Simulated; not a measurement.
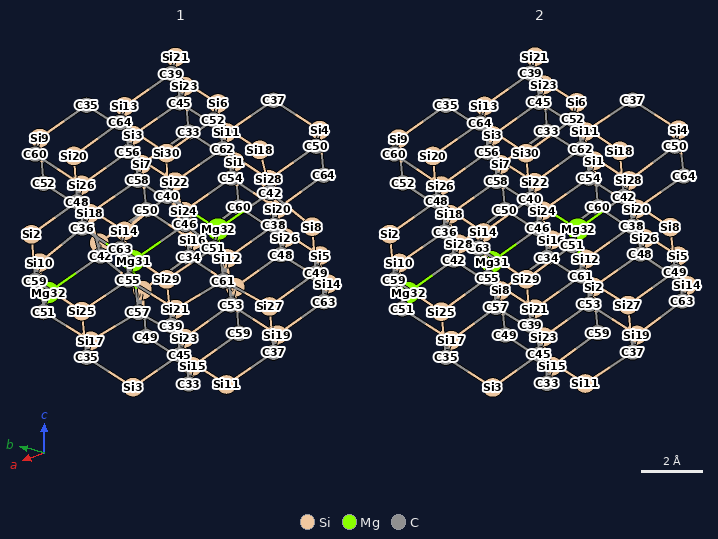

Two geometries of a defect cell of composition Si30Mg2C32, drawn at one scale. One is the start of a relaxation, the other its converged end. Style: ball-and-stick. Shown: the atoms within 5.8 Å of the atom that moves most (axes of the cell of the calculation (origin shifted)), from a free direction.

These are results of DFT, PBEsol, PAW, plane waves, not measurements. Settings: plane-wave cutoff 420 eV; k-point mesh 1 × 1 × 1; mesh shifted by (0.25, 0.25, 0.25); no spin polarisation; atoms relaxed in a fixed cell; force threshold 0.03 eV/Å; at most 80 steps.

### Which one is relaxed?

Structure 1 is the relaxed one. The atoms of the start lie slightly off their symmetric places, so part of the fall in energy undoes that. The largest moves, 0.25 Å, are those of C46 and C57. C46 goes along [−1 −1 1]. By element the largest moves are C 0.25 Å, Si 0.06 Å, Mg 0.06 Å. The cell doesn't change. Some distances before and after: Mg31–C55 1.839 → 2.111 Å, Mg32–C42 1.848 → 2.110 Å, Mg31–C57 1.872 → 2.110 Å, Mg31–C46 1.898 → 2.110 Å. Bond angles that change, for instance: Si18–C42–Mg32 112.7° → 102.1°, C42–Si18–C58 111.0° → 101.6°, C55–Si14–C63 110.5° → 101.5°. Over 4 accepted moves (5 points after the start) the energy falls by 4.489 eV per cell of the calculation. Largest force component: 4.2 eV/Å at the start, 0.024 eV/Å at the end. The line search rejected the trial step at point 3 of the run. The run took 4.4 s on 1 × NVIDIA H100 80GB HBM3 with 4 threads of AMD EPYC 7R13 Processor, peak memory 1.4 GiB.
